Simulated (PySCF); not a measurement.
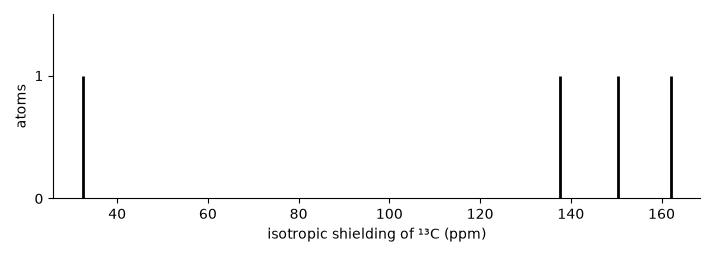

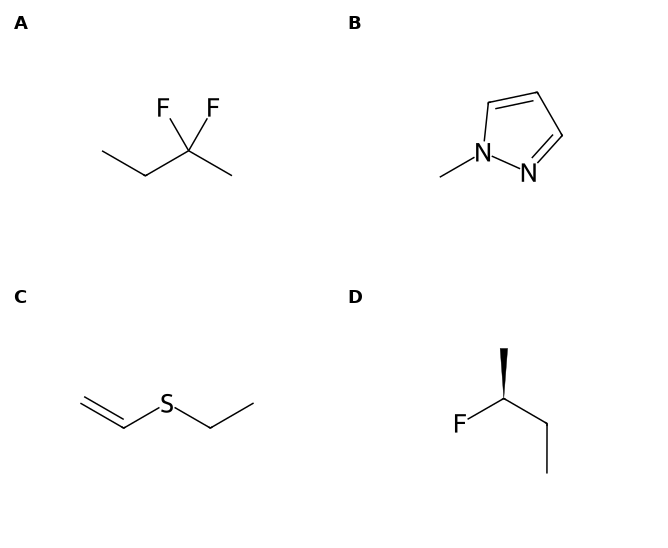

The sticks are computed shieldings of one of the molecules, for one fixed geometry (PBE0-D3(BJ)/def2-TZVP) with near-equal lines merged to their mean. Low shielding means a high chemical shift. Method: GIAO WP04/pcSseg-2 NMR shielding, non-relativistic, IEF-PCM chloroform (PySCF 2.14.0).

Question: Which molecule gives this pattern?

Answer: A, `CCC(C)(F)F`. Its 4 C atoms give lines at 32.4, 137.6, 150.4, 162.0 ppm.

Time and hardware: 4 timed runs behind this (WP04/pcSseg-2 NMR shielding; inputs of 12 to 14 atoms) took 22 to 60 s of wall time each, on one thread of various AMD EPYC and Intel Xeon processors. The hosts were shared with other jobs.
